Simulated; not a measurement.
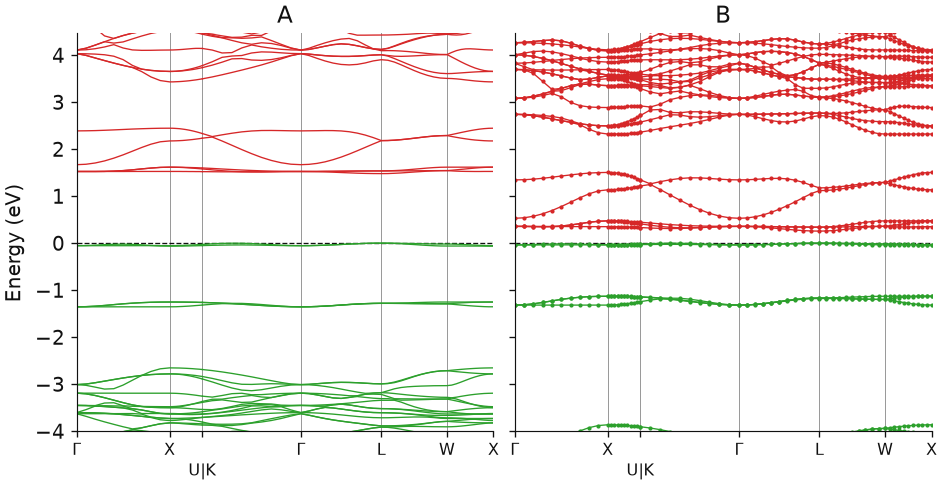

Band structures of two compounds with space group Fm-3m and 16 atoms in the cell that differ in one element, each in its own cell. Zero is the valence-band top, or the Fermi level for a metal. Method: DFT PBE, scalar-relativistic, plane waves, PAW, no spin polarisation.

Q: Which panel is which compound? They are Li2ScCuC6N6 and Li2ScAgC6N6.

A: A is Li2ScAgC6N6; B is Li2ScCuC6N6. Gaps along the path: Li2ScCuC6N6 0.26 eV (direct), at 22.5 Å³ per atom; Li2ScAgC6N6 1.48 eV (direct), at 26.0 Å³ per atom. Going from Cu to the heavier Ag widens the gap by 1.22 eV.

Li2ScCuC6N6 and Li2ScAgC6N6: the structure is an invented one, so it need not be a known or stable phase.

Of two timed runs behind this (PBE single point; inputs of 16 atoms), the shorter needed 39 s of wall time and the longer 47 s, on one thread of AMD EPYC 9R45 (Zen 5). The hosts were shared, so the times are rough. The program was a development build.
